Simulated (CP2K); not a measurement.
# GFN2-xTB run of Al2H4S (SMILES [AlH2][S][AlH2])

Aim: the energy difference between two shapes of Al2H4S at GFN2-xTB, from 2 runs. 

The calculation is run with CP2K 2026.2.

3 further runs of the same task are left out: 2 that didn't finish, 1 set aside as unsound or not needed.

**1. The structure to begin with**

The species is Al2H4S (7 atoms), meant as a singlet with charge 0. As SMILES, `[AlH2][S][AlH2]`. The shape comes from GFN2-xTB, which is rough for such elements, and wasn't checked as a minimum.

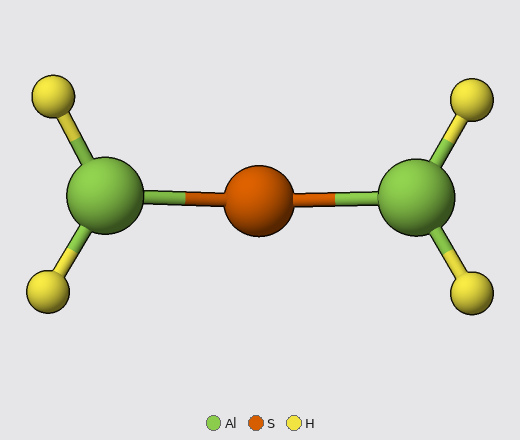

The structure, seen from a chosen angle (aluminium green, sulfur orange, hydrogen yellow).

**2. Energy and forces at GFN2-xTB**

File molecule.xyz:

```xyz
7

Al    -1.772540     0.471020    -1.070640
S     -0.235450    -0.294280     0.256850
Al     1.764580    -0.480580     1.080010
H     -2.061960    -0.246530    -2.396090
H     -2.608350     1.687080    -0.648770
H      2.261320     0.516790     2.135640
H      2.652400    -1.653510     0.643000
```

File run.py:

```python
import numpy as np
from ase.io import read
from ase.calculators.cp2k import CP2K

atoms = read("molecule.xyz")
atoms.set_cell([17.3, 15.3, 16.5])
atoms.center()
inp = """
&FORCE_EVAL
  METHOD QUICKSTEP
  &DFT
    # Quickstep
    &QS
      METHOD XTB
      EPS_DEFAULT 1.0E-10
      &XTB
        GFN_TYPE TBLITE
        &TBLITE
          METHOD GFN2
        &END TBLITE
        CHECK_ATOMIC_CHARGES F
      &END XTB
    &END QS
    &POISSON
      PERIODIC NONE
      POISSON_SOLVER ANALYTIC
    &END POISSON
    # SCF settings
    &SCF
      SCF_GUESS ATOMIC
      EPS_SCF 1.0E-06
      MAX_SCF 150
      ADDED_MOS 8
      &DIAGONALIZATION
        ALGORITHM STANDARD
      &END DIAGONALIZATION
      &MIXING
        METHOD DIRECT_P_MIXING
        ALPHA 0.4
      &END MIXING
      &SMEAR ON
        METHOD FERMI_DIRAC
        ELECTRONIC_TEMPERATURE [K] 300
      &END SMEAR
    &END SCF
    # extra output
    &PRINT
      &MOMENTS
        PERIODIC F
        REFERENCE COM
        MAX_MOMENT 1
      &END MOMENTS
      &MO ON
        ENERGIES T
        OCCUPATION_NUMBERS T
        NDIGITS 6
        &EACH
          QS_SCF 0
        &END EACH
        ADD_LAST NUMERIC
      &END MO
      &HIRSHFELD OFF
      &END HIRSHFELD
    &END PRINT
  &END DFT
  # structure
  &SUBSYS
  &END SUBSYS
&END FORCE_EVAL
"""
calculator = CP2K(command="cp2k.psmp -s", label="molecule", inp=inp, basis_set=None, basis_set_file=None, potential_file=None, pseudo_potential=None, xc=None, cutoff=None, max_scf=None, charge=None, uks=False,
            force_eval_method=None, print_level="LOW", poisson_solver=None, stress_tensor=False)
atoms.calc = calculator
print("E / eV:", round(atoms.get_potential_energy(), 6))
forces = atoms.get_forces()
print(np.array2string(forces, precision=5, suppress_small=True))
print("largest force / (eV/A): %.4f" % np.linalg.norm(forces, axis=1).max())
```

Command:

```
$ OMP_NUM_THREADS=1 python run.py
```

What it wrote:

```text
E / eV: -203.869399
[[-0.00222 -0.00053  0.00077]
 [ 0.00668  0.00067  0.00156]
 [-0.00371  0.00186 -0.0042 ]
 [ 0.0013   0.0009  -0.00111]
 [-0.00106 -0.00086  0.00066]
 [ 0.00032 -0.00005  0.00012]
 [-0.00132 -0.002    0.0022 ]]
largest force / (eV/A): 0.0069
```

molecule.out:

```text
CP2K| version string:                                       CP2K version 2026.2
 CP2K| Input file name                                              molecule.inp

 GLOBAL| Basis set file name                                           BASIS_SET
 GLOBAL| Potential file name                                           POTENTIAL
 GLOBAL| Coordinate file name                                      __STD_INPUT__
 GLOBAL| Method name                                                        CP2K
 GLOBAL| Project name                                                   molecule
 GLOBAL| Run type                                                   ENERGY_FORCE
 GLOBAL| FFT library                                                       FFTW3
 GLOBAL| Diagonalization library                                       ScaLAPACK
 GLOBAL| Global print level                                                  LOW
 GLOBAL| Total number of message passing processes                             1
 GLOBAL| Number of threads for this process                                    1
 GLOBAL| CPU model name                          AMD EPYC 7R43 64-Core Processor

 GENERATE|  Preliminary Number of Bonds generated:                             0
 GENERATE|  Achieved consistency in connectivity generation.

 *** WARNING in qs_kind_types.F:2330 :: Information provided in the input ***
[... 5 lines left out ...]
 *** WARNING in qs_kind_types.F:2330 :: Information provided in the input ***
[... 77 lines left out ...]
  *** SCF run converged in    15 steps ***
[... 2 lines left out ...]
  Repulsive potential energy:                                   0.05273544191729
[... 1 line left out ...]
  Self-consistent dispersion energy:                           -0.00385855195473
[... 2 lines left out ...]
  Electronic entropic energy:                                  -0.00000000000000
[... 2 lines left out ...]
  Total energy:                                                -7.49206286888972
[... 2 lines left out ...]
 TB_DIPOLE| Dipole type                                             non-periodic
[... 1 line left out ...]
 TB_DIPOLE| Moment [a.u.]           0.08658469       0.10613929      -0.09333966
[... 1 line left out ...]
 TB_DIPOLE| Derivative [a.u.]       0.00000000       0.00000000       0.00000000
[... 39 lines left out ...]
 -------------------------------------------------------------------------------
```

It took 2.1 s on 1 thread of AMD EPYC 7R43 (Zen 3), shared host; peak memory 0.18 GiB.

**3. The distorted shape, same level**

File molecule.xyz:

```xyz
7

Al    -1.816819     0.486424    -1.049096
S     -0.208175    -0.298038     0.238245
Al     1.710084    -0.565703     1.094421
H     -2.067528    -0.263312    -2.432417
H     -2.649817     1.689387    -0.606993
H      2.249914     0.519630     2.114625
H      2.681035    -1.672896     0.630573
```

File run.py:

```python
import numpy as np
from ase.io import read
from ase.calculators.cp2k import CP2K

atoms = read("molecule.xyz")
atoms.set_cell([17.3, 15.4, 16.5])
atoms.center()
template = """
&FORCE_EVAL
   METHOD Quickstep
   &DFT
      ! Quickstep
      &QS
         METHOD XTB
         EPS_DEFAULT 1.0E-10
         &XTB
            GFN_TYPE TBLITE
            &TBLITE
               METHOD GFN2
            &END TBLITE
            CHECK_ATOMIC_CHARGES F
         &END XTB
      &END QS
      &POISSON
         PERIODIC NONE
         POISSON_SOLVER ANALYTIC
      &END POISSON
      ! SCF settings
      &SCF
         SCF_GUESS ATOMIC
         EPS_SCF 1.0E-06
         MAX_SCF 150
         ADDED_MOS 8
         &DIAGONALIZATION
            ALGORITHM STANDARD
         &END DIAGONALIZATION
         &MIXING
            METHOD DIRECT_P_MIXING
            ALPHA 0.4
         &END MIXING
         &SMEAR ON
            METHOD FERMI_DIRAC
            ELECTRONIC_TEMPERATURE [K] 300
         &END SMEAR
      &END SCF
      &PRINT
         &MOMENTS
            PERIODIC F
            REFERENCE COM
            MAX_MOMENT 1
         &END MOMENTS
         &MO ON
            ENERGIES T
            OCCUPATION_NUMBERS T
            NDIGITS 6
            &EACH
               QS_SCF 0
            &END EACH
            ADD_LAST NUMERIC
         &END MO
         &HIRSHFELD OFF
         &END HIRSHFELD
      &END PRINT
   &END DFT
   &SUBSYS
   &END SUBSYS
&END FORCE_EVAL
"""
calculator = CP2K(command="cp2k.psmp -s", label="molecule", inp=template, basis_set=None, basis_set_file=None, potential_file=None, pseudo_potential=None, xc=None, cutoff=None, max_scf=None, charge=None, uks=False,
            force_eval_method=None, print_level="LOW", poisson_solver=None, stress_tensor=False)
atoms.calc = calculator
print("E / eV:", round(atoms.get_potential_energy(), 6))
forces = atoms.get_forces()
print(np.array2string(forces, precision=5, suppress_small=True))
print("largest force / (eV/A): %.4f" % np.linalg.norm(forces, axis=1).max())
```

Command:

```
$ OMP_NUM_THREADS=1 python run.py
```

What it wrote:

```text
E / eV: -203.78582
[[ 0.3478  -0.52606 -0.28407]
 [-1.15343  0.20937 -0.55449]
 [ 1.21443  0.39818  0.4628 ]
 [ 0.0378   0.31655  0.51798]
 [-0.05667  0.03212  0.00389]
 [-0.22681 -0.40594 -0.23055]
 [-0.16311 -0.02422  0.08445]]
largest force / (eV/A): 1.3593
```

molecule.out:

```text
CP2K| version string:                                       CP2K version 2026.2
 CP2K| Input file name                                              molecule.inp

 GLOBAL| Basis set file name                                           BASIS_SET
 GLOBAL| Potential file name                                           POTENTIAL
 GLOBAL| Coordinate file name                                      __STD_INPUT__
 GLOBAL| Method name                                                        CP2K
 GLOBAL| Project name                                                   molecule
 GLOBAL| Run type                                                   ENERGY_FORCE
 GLOBAL| FFT library                                                       FFTW3
 GLOBAL| Diagonalization library                                       ScaLAPACK
 GLOBAL| Global print level                                                  LOW
 GLOBAL| Total number of message passing processes                             1
 GLOBAL| Number of threads for this process                                    1
 GLOBAL| CPU model name                          AMD EPYC 7R43 64-Core Processor

 GENERATE|  Preliminary Number of Bonds generated:                             0
 GENERATE|  Achieved consistency in connectivity generation.

 *** WARNING in qs_kind_types.F:2330 :: Information provided in the input ***
[... 5 lines left out ...]
 *** WARNING in qs_kind_types.F:2330 :: Information provided in the input ***
[... 76 lines left out ...]
  *** SCF run converged in    14 steps ***
[... 2 lines left out ...]
  Repulsive potential energy:                                   0.05050195414101
[... 1 line left out ...]
  Self-consistent dispersion energy:                           -0.00385534942741
[... 2 lines left out ...]
  Electronic entropic energy:                                  -0.00000000000000
[... 2 lines left out ...]
  Total energy:                                                -7.48899140506281
[... 2 lines left out ...]
 TB_DIPOLE| Dipole type                                             non-periodic
[... 1 line left out ...]
 TB_DIPOLE| Moment [a.u.]          -0.19081970       0.10987324      -0.14311426
[... 1 line left out ...]
 TB_DIPOLE| Derivative [a.u.]       0.00000000       0.00000000       0.00000000
[... 39 lines left out ...]
 -------------------------------------------------------------------------------
```

Run time: 2.6 s. Hardware: 1 thread of AMD EPYC 7R43 (Zen 3), shared host; peak memory 0.18 GiB.

**4. Summary of results**

Level: GFN2-xTB.

| quantity | value |
| --- | --- |
| first shape: total energy | -7.49206 Eh |
| first shape: dipole moment (from atomic charges alone) | 0.42 D |
| first shape: HOMO energy | -11.05 eV |
| first shape: LUMO energy | -7.02 eV |
| first shape: HOMO–LUMO gap | 4.02 eV |
| distorted shape: total energy | -7.48899 Eh |
| distorted shape: dipole moment (from atomic charges alone) | 0.67 D |
| distorted shape: HOMO energy | -11.06 eV |
| distorted shape: LUMO energy | -7.18 eV |
| distorted shape: HOMO–LUMO gap | 3.88 eV |
| energy change with the atoms displaced | 0.084 eV |

**Reading.** With the atoms displaced the energy rises by 0.08 eV (8.1 kJ/mol). The dipole (first shape) comes from point charges on the atoms alone, without atomic dipoles, so it is partial. The dipole (distorted shape) comes from point charges on the atoms alone, without atomic dipoles, so it is partial.
